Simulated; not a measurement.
# Work function of N/W(100)

A slab of N/W(100) between vacuum on both sides (PBE, 5 × 5 k-points in the plane). The curve is the electrostatic potential energy of an electron, averaged over planes parallel to the surface; zero is the Fermi level.

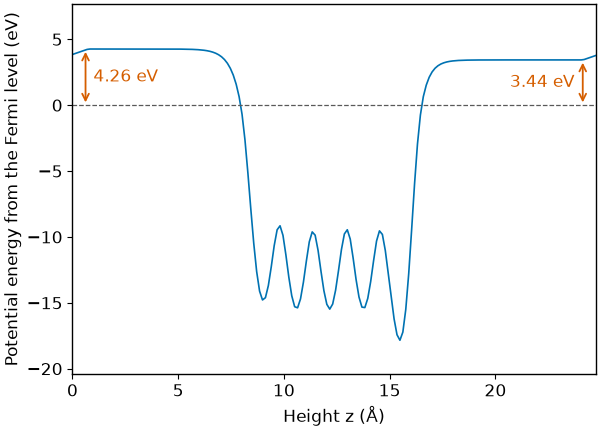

Away from the slab the potential is flat, and its height above the Fermi level is the work function: 3.44 eV on the upper face and 4.26 eV on the lower one. The difference of 0.82 eV is the step that the slab's dipole makes between its two sides. The kink at the cell's edge is the counter-step of the dipole correction. There is one N atom to 20.0 Å² of surface. N sits on the upper face alone, in hollows; whether it would rather sit elsewhere isn't told here. The lower face is bare. Near the atoms the curve depends on how their cores are smoothed; only its flat parts count here. With so few layers the work function can still change by about a tenth of an eV as the slab grows.

Values given without a source come from calculations.

Run time: 5.7 min on 4 threads of Arm Neoverse V1, shared host (relaxation of atoms and DOS, PBE, W10N, 22 atoms, k-mesh 5×5×1, cutoff 420 eV).
